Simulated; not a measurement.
# Emission and its phonon sideband, S = 5.6

A model of a colour centre with displaced harmonic modes; the modes are chosen for illustration and stand for no material. The left panel shows one vibration and how strongly an electronic transition excites it, the right one the spectrum that follows at 200 K. The transition without any vibration lies at 2.057 eV (dashed).

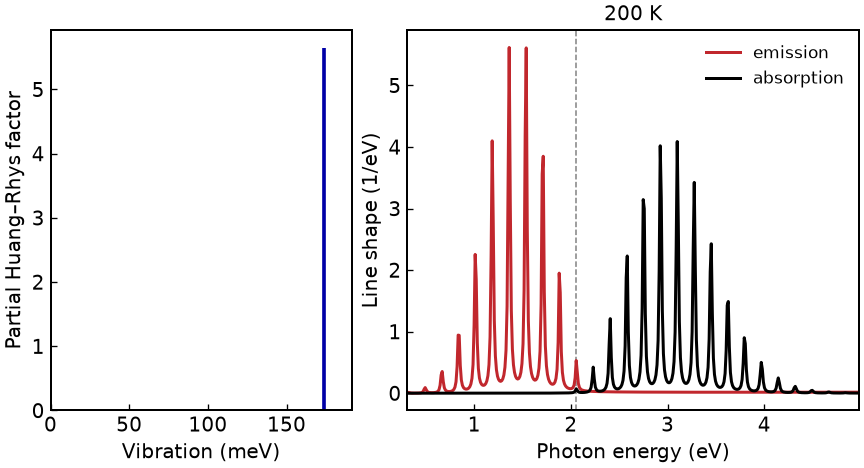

The Huang–Rhys factor is 5.64, the mean number of quanta that the transition leaves behind at low temperature, and the relaxation energy 0.98 eV. At absolute zero the zero-phonon line has a share exp(−5.64) = 0.0036 of the line shape, before the factor of the photon energy that emission and absorption add, so the spectrum is all sideband. Emission peaks at 1.362 eV and absorption at 3.100 eV, on either side of the zero-phonon line.

Values given without a source come from calculations.

Cost of the run (sum-sidebands (post-processing)): 5 s of wall time on 1 thread of Arm Neoverse N1, shared host.
